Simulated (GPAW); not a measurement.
**Run report: SiNH₄OF, property calculation (part 1 of 2)**

SiNH₄OF, SMILES N[SiH](O)F, computed with PBE/dzp, scalar-relativistic datasets (GPAW 26.7.0).

Some settings of this run were made unusual or wrong on purpose. The geometry comes from this level: GFN2-xTB.

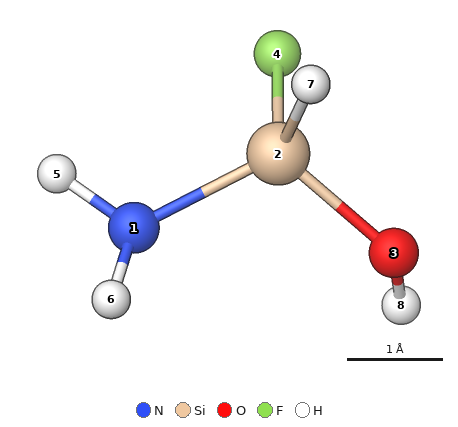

The structure (ball-and-stick view, seen on its broad side; atoms are numbered from 1 in the order of the input). Bond lengths as drawn: F–Si 1.61 Å, H–N 1.01 Å, H–O 0.95 Å, H–Si 1.45 Å, N–Si 1.72 Å and O–Si 1.61 Å.

**Outcome**

```tsv
quantity	value
outcome	converged
energy relative to the program's reference atoms	−39.0736 eV
basis functions	72
largest force	1.894 eV/Å
HOMO	−6.42 eV
LUMO	0.84 eV
dipole moment	2.21 D
hardware	1 thread of Intel Xeon (Granite Rapids), 12 GiB of memory available, shared host
wall time	8.6 s
peak memory	0.56 GiB
```

**What went wrong**

Some settings of this run were drawn to be unusual or wrong (smear set to fermi-dirac; width set to 1.0). It converged; results that depend on the unusual settings are not reference values. Further notes kept with the run: fractional occupations.

**Input file (sp.py)**
```python
import numpy as np
from ase import Atoms
from ase.units import Debye
from gpaw import GPAW

mol = Atoms(['N', 'Si', 'O', 'F', 'H', 'H', 'H', 'H'],
    positions=[[ -1.074880,   0.579620,  -0.127930],
               [  0.546410,   0.013170,  -0.150410],
               [  0.811920,  -1.047820,   1.033860],
               [  0.644050,  -0.711870,  -1.584450],
               [ -1.434800,   1.027570,  -0.954320],
               [ -1.424400,   1.039880,   0.695180],
               [  1.662880,   0.925330,  -0.046360],
               [  0.268820,  -1.825880,   1.134420]])
mol.center(vacuum=4.5)

calculator = GPAW(mode='lcao',
                  basis='dzp',
                  h=0.2,
                  xc='PBE',
                  occupations={'name': 'fermi-dirac', 'width': 1.0},
                  maxiter=57,
                  txt='-')
mol.calc = calculator

energy = mol.get_potential_energy()
print(f'Energy: {energy:.5f} eV')
forces = mol.get_forces()
print('Forces (eV/Ang)')
for symbol, f in zip(mol.symbols, forces):
    print(f'{symbol:2} {f[0]:9.4f} {f[1]:9.4f} {f[2]:9.4f}')
dipole = mol.get_dipole_moment() / Debye
print(f'Dipole: {np.linalg.norm(dipole):.3f} D')
homo, lumo = calculator.get_homo_lumo()
print(f'HOMO = {homo:.3f} eV')
print(f'LUMO                    {lumo:.3f} eV')
print(f'Gap                     {lumo - homo:.3f} eV')
```

Run as:
```bash
OMP_NUM_THREADS=1 python sp.py
```

**What the program printed**
```
__  _  _
 | _ |_)|_||  |
 |__||  | ||/\| - 26.7.0

units:  Angstrom and eV
cores:  1
OpenMP: False

Versions:
  Python: 3.12.14
  ASE:    3.29.0
  Numpy:  2.5.5
  Scipy:  1.18.1
  Libxc:  7.0.0

        _gpaw.cpython-312-x86_64-linux-gnu.so

Input parameters:
  mode=LCAO(),
  basis={'default': 'dzp'},
  h=0.2,
  maxiter=57,
  occupations=Occupations(name='fermi-dirac', width=1.0),
  xc=XC(name='PBE')
        .-----------------------------.
       /|                             |
      / |                             |
     /  |                             |
    /   |                             |
   /    |                             |
  /     |                             |
 *      |                             |
 |      |                             |
 |      |        H   O                |
 |      |        N H Si H             |
 |      |       H                     |
 |      |            F                |
 |      |                             |
 |      .-----------------------------.
 |     /                             /
 |    /                             /
 |   /                             /
 |  /                             /
 | /                             /
 |/                             /
 *-----------------------------*

Atoms  # Å, Bohr magnetons
|   | symbol |        x |        y |        z |    initial magnetic moments |
|---|--------|----------|----------|----------|-----------------------------|
| 0 |      N | 4.859920 | 6.905500 | 5.956520 | ( 0.0000,  0.0000,  0.0000) |
| 1 |     Si | 6.481210 | 6.339050 | 5.934040 | ( 0.0000,  0.0000,  0.0000) |
| 2 |      O | 6.746720 | 5.278060 | 7.118310 | ( 0.0000,  0.0000,  0.0000) |
| 3 |      F | 6.578850 | 5.614010 | 4.500000 | ( 0.0000,  0.0000,  0.0000) |
| 4 |      H | 4.500000 | 7.353450 | 5.130130 | ( 0.0000,  0.0000,  0.0000) |
| 5 |      H | 4.510400 | 7.365760 | 6.779630 | ( 0.0000,  0.0000,  0.0000) |
| 6 |      H | 7.597680 | 7.251210 | 6.038090 | ( 0.0000,  0.0000,  0.0000) |
| 7 |      H | 6.203620 | 4.500000 | 7.218870 | ( 0.0000,  0.0000,  0.0000) |

Unit cell  # Å
| periodic |         x |         y |         z |   lengths |    angles |
|----------|-----------|-----------|-----------|-----------|-----------|
|       no | 12.097680 |  0.000000 |  0.000000 | 12.097680 | 90.000000 |
|       no |  0.000000 | 11.865760 |  0.000000 | 11.865760 | 90.000000 |
|       no |  0.000000 |  0.000000 | 11.718870 | 11.718870 | 90.000000 |

Number of symmetries: 1
Symmetry operations  # r_c * U_cc + t_c -> r_c
|   | kind |            matrix            |
|---|------|------------------------------|
| 0 |  E   |  1, 0, 0,  0, 1, 0,  0, 0, 1 |

BZ-sampling:
  Number of BZ points: 1
  Number of IBZ points: 1

  Monkhorst-Pack size: [1, 1, 1]
  Monkhorst-Pack shift: [0, 0, 0]

K-points  # in reciprocal-cell coordinates
|   |                                coordinates |     weight |
|---|--------------------------------------------|------------|
| 0 | (  0.00000000,   0.00000000,   0.00000000) | 1.00000000 |

basis functions: 72
Spin-components: 1 (collinear spins)
Bands:           20
Projectors:      32
Spin-degeneracy: 2
Datatype:        <class 'float'>

  Storage: CPU
  Wave functions: 11_520 bytes (11_520 per core)

Parallelization:
  kpt:    1
  domain: 1
  band:   1

Density:
  Valence electrons: 26.0
  Components: 1
  Grid points: [60 60 60]
  Charge: 0.0  # |e|

Potential:
  Grid points: [60 60 60]

species:
  N:
    name:    Nitrogen
    Z:       7.0
    valence: 5
    core:    2
    charge:  0.0  # [|e|]
    file:    N.PBE.gz
    compensation charges:
      type: gauss
      rc: 0.18  # [Å]
      lmax: 2
    cutoffs:
      filter: 1.11  # [Å]
      core: 0.96  # [Å]
    projectors
    | kind |    occ | energy [eV] | rcut [Å] |
    |------|--------|-------------|----------|
    |   2s |  2.000 |     -18.583 |    0.603 |
    |   2p |  3.000 |      -7.089 |    0.529 |
    |    s |        |       8.629 |    0.603 |
    |    p |        |      20.123 |    0.529 |
    |    d |        |       0.000 |    0.577 |

    LCAO basis set for N:
      Name: dzp
      File: N.dzp.basis.gz
      Number of radial functions: 5
      Number of spherical harmonics: 13
        l=0, rc=4.8594 Bohr: 2s-sz confined orbital
        l=1, rc=6.0625 Bohr: 2p-sz confined orbital
        l=0, rc=2.6094 Bohr: 2s-dz split-valence wave
        l=1, rc=3.2656 Bohr: 2p-dz split-valence wave
        l=2, rc=6.0625 Bohr: d-type Gaussian polarization
      Number of RI-basis functions 0

  Si:
    name:    Silicon
    Z:       14.0
    valence: 4
    core:    10
    charge:  0.0  # [|e|]
    file:    Si.PBE.gz
    compensation charges:
      type: gauss
      rc: 0.33  # [Å]
      lmax: 2
    cutoffs:
      filter: 1.86  # [Å]
      core: 2.06  # [Å]
    projectors
    | kind |    occ | energy [eV] | rcut [Å] |
    |------|--------|-------------|----------|
    |   3s |  2.000 |     -10.812 |    1.058 |
    |   3p |  2.000 |      -4.081 |    1.058 |
    |    s |        |      16.399 |    1.058 |
    |    p |        |      23.130 |    1.058 |
    |    d |        |       0.000 |    1.058 |

    LCAO basis set for Si:
      Name: dzp
      File: Si.dzp.basis.gz
      Number of radial functions: 5
      Number of spherical harmonics: 13
        l=0, rc=6.8594 Bohr: 3s-sz confined orbital
        l=1, rc=9.0625 Bohr: 3p-sz confined orbital
        l=0, rc=3.8906 Bohr: 3s-dz split-valence wave
        l=1, rc=5.2344 Bohr: 3p-dz split-valence wave
        l=2, rc=9.0625 Bohr: d-type Gaussian polarization
      Number of RI-basis functions 0

  O:
    name:    Oxygen
    Z:       8.0
    valence: 6
    core:    2
    charge:  0.0  # [|e|]
    file:    O.PBE.gz
    compensation charges:
      type: gauss
      rc: 0.21  # [Å]
      lmax: 2
    cutoffs:
      filter: 1.17  # [Å]
      core: 0.83  # [Å]
    projectors
    | kind |    occ | energy [eV] | rcut [Å] |
    |------|--------|-------------|----------|
    |   2s |  2.000 |     -23.961 |    0.688 |
    |   2p |  4.000 |      -9.029 |    0.598 |
    |    s |        |       3.251 |    0.688 |
    |    p |        |      18.182 |    0.598 |
    |    d |        |       0.000 |    0.619 |

    LCAO basis set for O:
      Name: dzp
      File: O.dzp.basis.gz
      Number of radial functions: 5
      Number of spherical harmonics: 13
        l=0, rc=4.3438 Bohr: 2s-sz confined orbital
        l=1, rc=5.3906 Bohr: 2p-sz confined orbital
        l=0, rc=2.2969 Bohr: 2s-dz split-valence wave
        l=1, rc=2.8906 Bohr: 2p-dz split-valence wave
        l=2, rc=5.3906 Bohr: d-type Gaussian polarization
      Number of RI-basis functions 0

  F:
    name:    Fluorine
    Z:       9.0
    valence: 7
    core:    2
    charge:  0.0  # [|e|]
    file:    F.PBE.gz
    compensation charges:
      type: gauss
      rc: 0.20  # [Å]
      lmax: 2
    cutoffs:
      filter: 1.14  # [Å]
      core: 0.74  # [Å]
    projectors
    | kind |    occ | energy [eV] | rcut [Å] |
    |------|--------|-------------|----------|
    |   2s |  2.000 |     -29.898 |    0.635 |
    |   2p |  5.000 |     -11.110 |    0.635 |
    |    s |        |      -2.687 |    0.635 |
    |    p |        |      16.102 |    0.635 |
    |    d |        |       0.000 |    0.635 |

    LCAO basis set for F:
      Name: dzp
      File: F.dzp.basis.gz
      Number of radial functions: 5
      Number of spherical harmonics: 13
        l=0, rc=3.8594 Bohr: 2s-sz confined orbital
        l=1, rc=4.8750 Bohr: 2p-sz confined orbital
        l=0, rc=2.0156 Bohr: 2s-dz split-valence wave
        l=1, rc=2.6094 Bohr: 2p-dz split-valence wave
        l=2, rc=4.8750 Bohr: d-type Gaussian polarization
      Number of RI-basis functions 0

  H:
    name:    Hydrogen
    Z:       1.0
    valence: 1
    core:    0
    charge:  0.0  # [|e|]
    file:    H.PBE.gz
    compensation charges:
      type: gauss
      rc: 0.15  # [Å]
      lmax: 2
    cutoffs:
      filter: 0.85  # [Å]
      core: 0.53  # [Å]
    projectors
    | kind |    occ | energy [eV] | rcut [Å] |
    |------|--------|-------------|----------|
    |   1s |  1.000 |      -6.494 |    0.476 |
    |    s |        |      20.717 |    0.476 |
    |    p |        |       0.000 |    0.476 |

    LCAO basis set for H:
      Name: dzp
      File: H.dzp.basis.gz
      Number of radial functions: 3
      Number of spherical harmonics: 5
        l=0, rc=6.4219 Bohr: 1s-sz confined orbital
        l=0, rc=3.6094 Bohr: 1s-dz split-valence wave
        l=1, rc=6.4219 Bohr: p-type Gaussian polarization
      Number of RI-basis functions 0

Reference energy: -14172.959490  # eV

eigensolver:
  <gpaw.new.lcao.eigensolver.LCAOEigensolver object at 0x781c50e8bcb0>
density mixing:
  MSR1-Mixer
  Pratt-step length: 0.05
  Maximum mixing coefficient: 0.75
  Old densities: 10
  SVD Regularization: 0.005
  Good broyden scale: 1.0
  Trust region scale: 1.0
  Backstep threshold: 4.0
  History deletion threshold: 6.0
  Fourier metric: weight=20.0, sigma=0.015

occupation numbers:
  Fermi-Dirac:
    width: 1.0000  # eV

FastPoissonSolver using
    Stencil: 6*3+1=19 point O(h^6) finite-difference Laplacian
    FFT axes: []
    FST axes: [np.int64(0), np.int64(1), np.int64(2)]

xc functional:
  name: PBE with 2 nearest neighbor stencil
interpolation: tri-quintic # 5. degree polynomial
```
